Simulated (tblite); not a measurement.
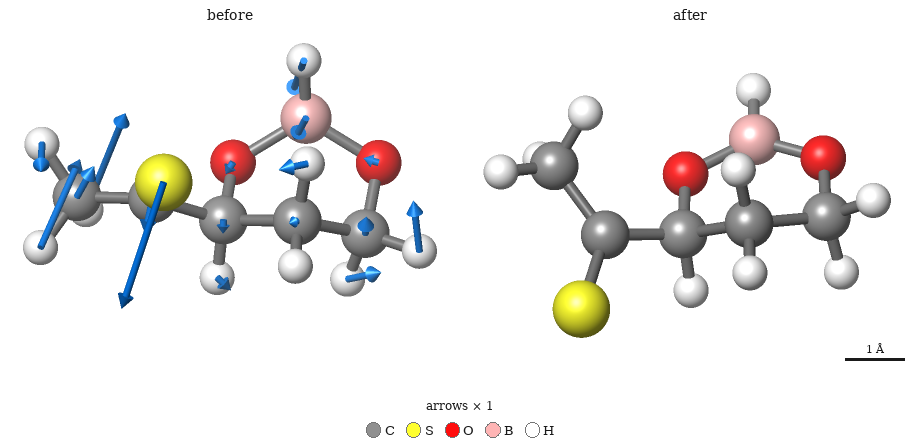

The structure of C5H9BO2S before (left) and after (right) a relaxation, at one scale. The blue arrows give the displacements, at their true length.

A ball-and-stick model, seen at a tilt.

Computed with GFN2-xTB geometry optimisation, gas phase (tblite). 

Q: What changed between the two?

A: Over 175 geometry steps the energy falls by 3.086 eV. An H atom moves most after the best rigid fit: 2.51 Å. Largest moves by element: H 2.51 Å, S 2.37 Å, B 0.72 Å, C 0.72 Å, O 0.28 Å. Some distances before and after: C–S 2.727 → 3.278 Å, B–C 2.381 → 2.722 Å, C–S 1.438 → 1.623 Å, B–O 1.479 → 1.355 Å. Bond angles that change, for instance: C–O–B 107.4° → 119.8°, C–O–B 111.0° → 120.1°, O–B–O 116.7° → 124.3°. Among other motions, torsion angles change about C–C by about 75°, B–O by about 75°, B–O by about 55°. The run took 2.2 s on 1 thread of Arm Neoverse N1, on a shared host.
